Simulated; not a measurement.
# H_N in Be3N2 (P6_3/mmc): charge-transition levels and formation energies

Wanted: the transition levels of a hydrogen on a lattice site in Be3N2 (P6_3/mmc), from a cell of 120 host atoms with 1 N taken out and 1 H put in.

Calculated with an electronic-structure code; place-levels on PBEsol runs: charge-transition levels and formation energies with image-charge correction and potential alignment at the atomic sites.

## 1. The starting structure

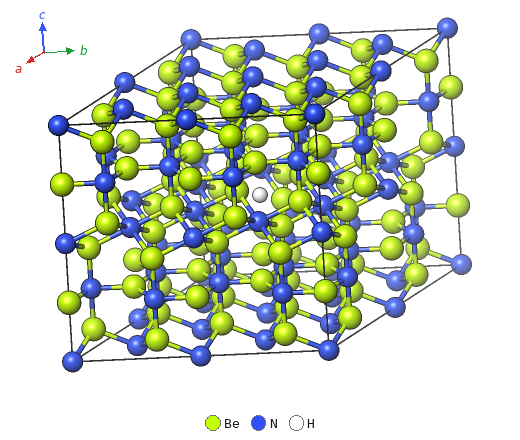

Start, viewed slightly off an axis; beryllium green, nitrogen blue, hydrogen white. Some periodic images of atoms are drawn too.

The cell holds 120 atoms: 72 Be, 47 N and 1 H. Its edges and angles: a = 9.829 Å, b = 9.829 Å, c = 9.710 Å, α = 90.0°, β = 90.0°, γ = 120.0°. It derives from Be3N2 (space group P6_3/mmc). Nearest the centre at fractional (0.500, 0.500, 0.500): H112 at 0.00 Å, Be42 at 1.81 Å, Be70 at 1.81 Å, Be95 at 1.81 Å, Be94 at 1.81 Å, Be101 at 1.81 Å, Be6 at 1.81 Å, Be103 at 2.43 Å.

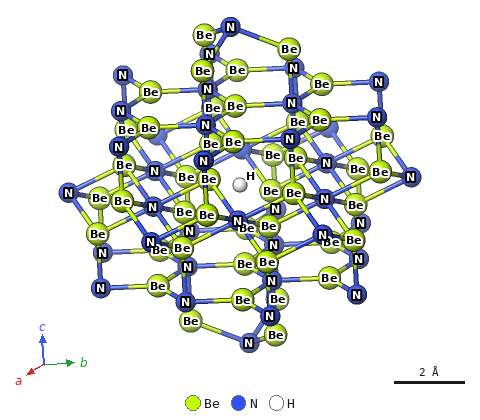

The atoms within 5 Å of the centre.

Screening for the image-charge correction: ε∞ = (4.54, 4.54, 5.47), ε0 = (11.71, 11.71, 32.82), from a response run on this crystal (DFPT, PBEsol) at that run's own cell.

The cell's shortest repeat is 9.7 Å.

## 2. Charge states

A transition level is the Fermi level at which two charge states cost the same, so each charge needs its own total energy, at its own relaxed structure.

Each atom starts 0.05 Å or so off its site in a random direction: a symmetric start keeps its symmetry, and would miss off-centre moves and Jahn–Teller distortions. Forces are taken at one point at (¼, ¼, ¼). The cell holds 1 electron more than the neutral one, with a uniform background that keeps it neutral on the whole. The electron count is odd, so at least one spin is unpaired; this run locks the moment at 1 μB.

The sampling was tested on the host first: at the k-points planned (1x1x1 shifted 0.25 0.25 0.25) its energy lies -0.001 eV an atom from the dense-mesh value, under the bound of 0.02 eV set for this test; that bounds the host's error, not the defect's.

One state's input; the others differ in charge, spin, start and seed, and in occupations where the table says so.

File qm1_M1.relax/input.yaml:

```yaml
crystal:
  lattice:
    - [8.51188336, 4.91433815, 0.0]
    - [-8.51188336, 4.91433815, 0.0]
    - [0.0, 0.0, 9.71005664]
  atoms:
    - { symbol: Be, position: [0.0, 0.33333333, 0.07824696] }
    - { symbol: Be, position: [0.16666667, 0.16666667, 0.07824696] }
    - { symbol: Be, position: [0.33333333, 0.0, 0.07824696] }
    - { symbol: Be, position: [0.0, 0.16666667, 0.57824696] }
    - { symbol: Be, position: [0.16666667, 0.0, 0.57824696] }
    - { symbol: Be, position: [0.33333333, 0.33333333, 0.57824696] }
    - { symbol: Be, position: [0.0, 0.16666667, 0.92175304] }
    - { symbol: Be, position: [0.16666667, 0.0, 0.92175304] }
    - { symbol: Be, position: [0.33333333, 0.33333333, 0.92175304] }
    - { symbol: Be, position: [0.0, 0.33333333, 0.42175304] }
    - { symbol: Be, position: [0.16666667, 0.16666667, 0.42175304] }
    - { symbol: Be, position: [0.33333333, 0.0, 0.42175304] }
    - { symbol: Be, position: [0.0, 0.0, 0.25] }
    - { symbol: Be, position: [0.16666667, 0.33333333, 0.25] }
    - { symbol: Be, position: [0.33333333, 0.16666667, 0.25] }
    - { symbol: Be, position: [0.0, 0.0, 0.75] }
    - { symbol: Be, position: [0.16666667, 0.33333333, 0.75] }
    - { symbol: Be, position: [0.33333333, 0.16666667, 0.75] }
    - { symbol: "N", position: [0.0, 0.0, 0.0] }
    - { symbol: "N", position: [0.16666667, 0.33333333, 0.0] }
    - { symbol: "N", position: [0.33333333, 0.16666667, 0.0] }
    - { symbol: "N", position: [0.0, 0.0, 0.5] }
    - { symbol: "N", position: [0.16666667, 0.33333333, 0.5] }
    - { symbol: "N", position: [0.33333333, 0.16666667, 0.5] }
    - { symbol: "N", position: [0.0, 0.33333333, 0.25] }
    - { symbol: "N", position: [0.16666667, 0.16666667, 0.25] }
    - { symbol: "N", position: [0.33333333, 0.0, 0.25] }
    - { symbol: "N", position: [0.0, 0.16666667, 0.75] }
    - { symbol: "N", position: [0.16666667, 0.0, 0.75] }
    - { symbol: "N", position: [0.33333333, 0.33333333, 0.75] }
    - { symbol: Be, position: [0.0, 0.83333333, 0.07824696] }
    - { symbol: Be, position: [0.16666667, 0.66666667, 0.07824696] }
    - { symbol: Be, position: [0.33333333, 0.5, 0.07824696] }
    - { symbol: Be, position: [0.0, 0.66666667, 0.57824696] }
    - { symbol: Be, position: [0.16666667, 0.5, 0.57824696] }
    - { symbol: Be, position: [0.33333333, 0.83333333, 0.57824696] }
    - { symbol: Be, position: [0.0, 0.66666667, 0.92175304] }
    - { symbol: Be, position: [0.16666667, 0.5, 0.92175304] }
    - { symbol: Be, position: [0.33333333, 0.83333333, 0.92175304] }
    - { symbol: Be, position: [0.0, 0.83333333, 0.42175304] }
    - { symbol: Be, position: [0.16666667, 0.66666667, 0.42175304] }
    - { symbol: Be, position: [0.33333333, 0.5, 0.42175304] }
    - { symbol: Be, position: [0.0, 0.5, 0.25] }
    - { symbol: Be, position: [0.16666667, 0.83333333, 0.25] }
    - { symbol: Be, position: [0.33333333, 0.66666667, 0.25] }
    - { symbol: Be, position: [0.0, 0.5, 0.75] }
    - { symbol: Be, position: [0.16666667, 0.83333333, 0.75] }
    - { symbol: Be, position: [0.33333333, 0.66666667, 0.75] }
    - { symbol: "N", position: [0.0, 0.5, 0.0] }
    - { symbol: "N", position: [0.16666667, 0.83333333, 0.0] }
    - { symbol: "N", position: [0.33333333, 0.66666667, 0.0] }
    - { symbol: "N", position: [0.0, 0.5, 0.5] }
    - { symbol: "N", position: [0.16666667, 0.83333333, 0.5] }
    - { symbol: "N", position: [0.33333333, 0.66666667, 0.5] }
    - { symbol: "N", position: [0.0, 0.83333333, 0.25] }
    - { symbol: "N", position: [0.16666667, 0.66666667, 0.25] }
    - { symbol: "N", position: [0.33333333, 0.5, 0.25] }
    - { symbol: "N", position: [0.0, 0.66666667, 0.75] }
    - { symbol: "N", position: [0.16666667, 0.5, 0.75] }
    - { symbol: "N", position: [0.33333333, 0.83333333, 0.75] }
    - { symbol: Be, position: [0.5, 0.33333333, 0.07824696] }
    - { symbol: Be, position: [0.66666667, 0.16666667, 0.07824696] }
    - { symbol: Be, position: [0.83333333, 0.0, 0.07824696] }
    - { symbol: Be, position: [0.5, 0.16666667, 0.57824696] }
    - { symbol: Be, position: [0.66666667, 0.0, 0.57824696] }
    - { symbol: Be, position: [0.83333333, 0.33333333, 0.57824696] }
    - { symbol: Be, position: [0.5, 0.16666667, 0.92175304] }
    - { symbol: Be, position: [0.66666667, 0.0, 0.92175304] }
    - { symbol: Be, position: [0.83333333, 0.33333333, 0.92175304] }
    - { symbol: Be, position: [0.5, 0.33333333, 0.42175304] }
    - { symbol: Be, position: [0.66666667, 0.16666667, 0.42175304] }
    - { symbol: Be, position: [0.83333333, 0.0, 0.42175304] }
    - { symbol: Be, position: [0.5, 0.0, 0.25] }
    - { symbol: Be, position: [0.66666667, 0.33333333, 0.25] }
    - { symbol: Be, position: [0.83333333, 0.16666667, 0.25] }
    - { symbol: Be, position: [0.5, 0.0, 0.75] }
    - { symbol: Be, position: [0.66666667, 0.33333333, 0.75] }
    - { symbol: Be, position: [0.83333333, 0.16666667, 0.75] }
    - { symbol: "N", position: [0.5, 0.0, 0.0] }
    - { symbol: "N", position: [0.66666667, 0.33333333, 0.0] }
    - { symbol: "N", position: [0.83333333, 0.16666667, 0.0] }
    - { symbol: "N", position: [0.5, 0.0, 0.5] }
    - { symbol: "N", position: [0.66666667, 0.33333333, 0.5] }
    - { symbol: "N", position: [0.83333333, 0.16666667, 0.5] }
    - { symbol: "N", position: [0.5, 0.33333333, 0.25] }
    - { symbol: "N", position: [0.66666667, 0.16666667, 0.25] }
    - { symbol: "N", position: [0.83333333, 0.0, 0.25] }
    - { symbol: "N", position: [0.5, 0.16666667, 0.75] }
    - { symbol: "N", position: [0.66666667, 0.0, 0.75] }
    - { symbol: "N", position: [0.83333333, 0.33333333, 0.75] }
    - { symbol: Be, position: [0.5, 0.83333333, 0.07824696] }
    - { symbol: Be, position: [0.66666667, 0.66666667, 0.07824696] }
    - { symbol: Be, position: [0.83333333, 0.5, 0.07824696] }
    - { symbol: Be, position: [0.5, 0.66666667, 0.57824696] }
    - { symbol: Be, position: [0.66666667, 0.5, 0.57824696] }
    - { symbol: Be, position: [0.83333333, 0.83333333, 0.57824696] }
    - { symbol: Be, position: [0.5, 0.66666667, 0.92175304] }
    - { symbol: Be, position: [0.66666667, 0.5, 0.92175304] }
    - { symbol: Be, position: [0.83333333, 0.83333333, 0.92175304] }
    - { symbol: Be, position: [0.5, 0.83333333, 0.42175304] }
    - { symbol: Be, position: [0.66666667, 0.66666667, 0.42175304] }
    - { symbol: Be, position: [0.83333333, 0.5, 0.42175304] }
    - { symbol: Be, position: [0.5, 0.5, 0.25] }
    - { symbol: Be, position: [0.66666667, 0.83333333, 0.25] }
    - { symbol: Be, position: [0.83333333, 0.66666667, 0.25] }
    - { symbol: Be, position: [0.5, 0.5, 0.75] }
    - { symbol: Be, position: [0.66666667, 0.83333333, 0.75] }
    - { symbol: Be, position: [0.83333333, 0.66666667, 0.75] }
    - { symbol: "N", position: [0.5, 0.5, 0.0] }
    - { symbol: "N", position: [0.66666667, 0.83333333, 0.0] }
    - { symbol: "N", position: [0.83333333, 0.66666667, 0.0] }
    - { symbol: H, position: [0.5, 0.5, 0.5] }
    - { symbol: "N", position: [0.66666667, 0.83333333, 0.5] }
    - { symbol: "N", position: [0.83333333, 0.66666667, 0.5] }
    - { symbol: "N", position: [0.5, 0.83333333, 0.25] }
    - { symbol: "N", position: [0.66666667, 0.66666667, 0.25] }
    - { symbol: "N", position: [0.83333333, 0.5, 0.25] }
    - { symbol: "N", position: [0.5, 0.66666667, 0.75] }
    - { symbol: "N", position: [0.66666667, 0.5, 0.75] }
    - { symbol: "N", position: [0.83333333, 0.83333333, 0.75] }
  host:
    repeats: [2, 2, 1]
    atoms:
      - { symbol: Be, position: [0.0, 0.66666667, 0.07824696] }
      - { symbol: Be, position: [0.33333333, 0.33333333, 0.07824696] }
      # ... 28 more atoms of the perfect host
total_charge: -1
basis:
  ecutwfc: 420
  xc_grid: 2
hamiltonian:
  xc: pbesol
kpoints:
  mp_grid: { grid: [1, 1, 1], shift: [0.25, 0.25, 0.25] }
magnetization:
  spin_polarized: true
  initial_magnetization: 1
  spin_locking: { lock_magnetization: hard }
scf:
  occupations: { method: fixed }
  max_iter: 100
output:
  forces: true
  charged_corrections:
    epsilon: [4.54, 4.54, 5.47]
    static_epsilon: [11.71, 11.71, 32.82]
    defect_position: [0.5, 0.5, 0.5]
relax:
  f_tol: 0.02
  max_steps: 80
  random_displacement: { amplitude: 0.05, seed: 9430 }
checkpoint:
  write: "../qm1_M1.relax.run"
  compress: false
  write_wavefunctions: true
  write_every: 100000
```

Run with:

```console
dft run input.yaml --threads 4 --pin off --max-ram 7536MiB --backend cpu --events-out ev --progress --plain --runs-dir out
```

Defect states can disperse in a cell of this size, so the energy is taken again at a 2×2×2 shifted mesh, on the relaxed structure.

The run of this state that the levels use, under PBEsol:

File qm1_M1.point/input.yaml:

```yaml
crystal:
  checkpoint: "../qm1_M1.relax.run"
  host: checkpoint
total_charge: -1
basis:
  ecutwfc: 420
  xc_grid: 2
hamiltonian:
  xc: pbesol
kpoints:
  mp_grid: { grid: [2, 2, 2], shift: [0.5, 0.5, 0.5] }
magnetization:
  spin_polarized: true
  initial_magnetization: 1
  spin_locking: { lock_magnetization: hard }
scf:
  occupations: { method: fermi_dirac, width: 0.01 }
  max_iter: 100
output:
  forces: true
  eigenvalues: true
  charged_corrections:
    epsilon: [4.54, 4.54, 5.47]
    static_epsilon: [11.71, 11.71, 32.82]
    defect_position: [0.5, 0.5, 0.5]
  eigenstates: { localisation: true }
  populations: true
  efg: {}
checkpoint:
  read: "../qm1_M1.relax.run"
  write: "../qm1_M1.point.run"
  compress: false
  write_wavefunctions: false
  write_every: 100000
```

Relaxations under PBEsol at one point at (¼, ¼, ¼); times on 4 threads of Arm Neoverse V2, shared host:

```
charge  moment (μB)  occupations        outcome  steps  largest displacement against the far atoms (Å)     time
    −1            1        fixed      converged     20                                            1.04    8 min
     0            0        fixed  not converged      -                                               -     53 s
     0            0  fermi-dirac      converged     18                                            0.97  3.4 min
    +1            1        fixed      converged     11                                            0.62  3.6 min
    +2            0        fixed      converged      6                                            0.23     65 s
    +3            1        fixed      converged      8                                            0.25  3.3 min
     0            2        fixed      converged     11                                            0.50  4.4 min
```

Single points under PBEsol at a 2×2×2 shifted mesh; times on 4 threads of Arm Neoverse V2, shared host:

```
charge  moment (μB)  occupations    outcome     time
    −1            1  fermi-dirac  converged  3.8 min
     0            0  fermi-dirac  converged  1.8 min
    +1            1  fermi-dirac  converged  3.8 min
    +2            0  fermi-dirac  converged  1.8 min
    +3            1  fermi-dirac  converged  4.2 min
     0            2  fermi-dirac  converged  4.1 min
```

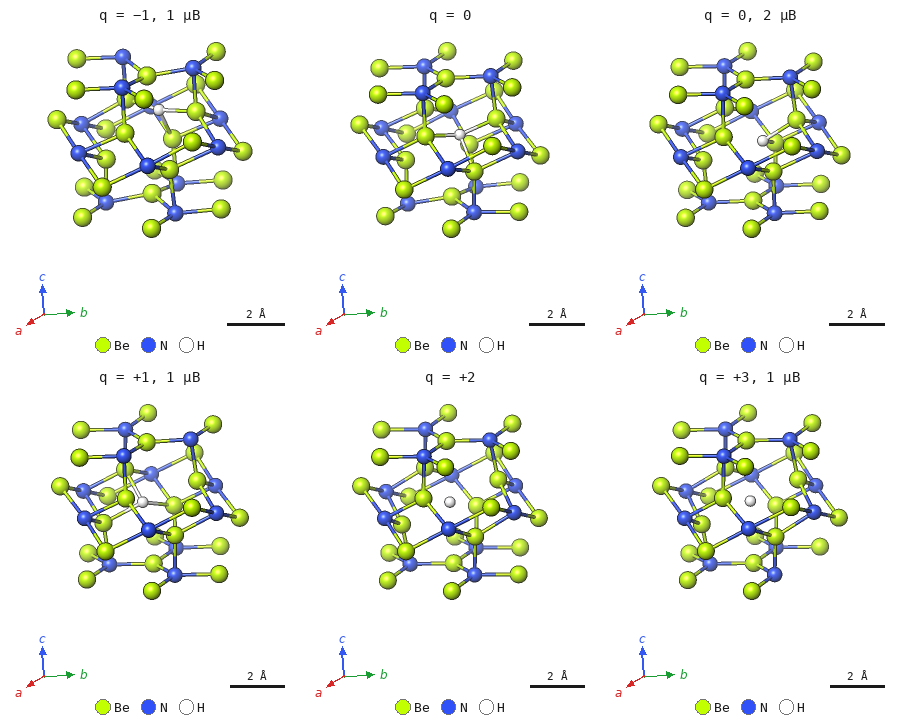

The structures near the centre after relaxation with PBEsol, by charge.

Distances (Å) from H112 to the nearest atoms after relaxation with PBEsol:

```
charge  moment (μB)       1.       2.       3.       4.       5.       6.
    −1            1  Be 1.47  Be 1.52  Be 1.65  Be 1.73   N 2.26   N 2.34
     0            0  Be 1.50  Be 1.52  Be 1.52  Be 2.13   N 2.28   N 2.28
     0            2  Be 1.52  Be 1.61  Be 1.74  Be 2.16  Be 2.27  Be 2.32
    +1            1  Be 1.55  Be 1.65  Be 1.65  Be 2.34  Be 2.39  Be 2.39
    +2            0  Be 2.02  Be 2.02  Be 2.03  Be 2.04  Be 2.04  Be 2.04
    +3            1  Be 1.94  Be 1.95  Be 2.02  Be 2.05  Be 2.11  Be 2.12
```

(Continued in part 2 of 3.)

[Logs are printed without paths, hosts, clocks, repeated set-up lines and the standing remarks that a program may print on its own settings, such as how far it seeks lower states.]

[Hosts, paths, dates, database ids (printed as entryN), source tags and the programs' standing remarks are cut or masked in the printed files.]

[Where a table of states has a column of steps, it counts the stored structures, which are thinned; the runs took as many ionic steps or more.]

[A defect's name tells the site on which it was built; relaxed atoms can leave that site.]

[For some hosts the program warned that the k-mesh of the response run may be too coarse for force constants and the static dielectric constant; such warnings are not shown here.]
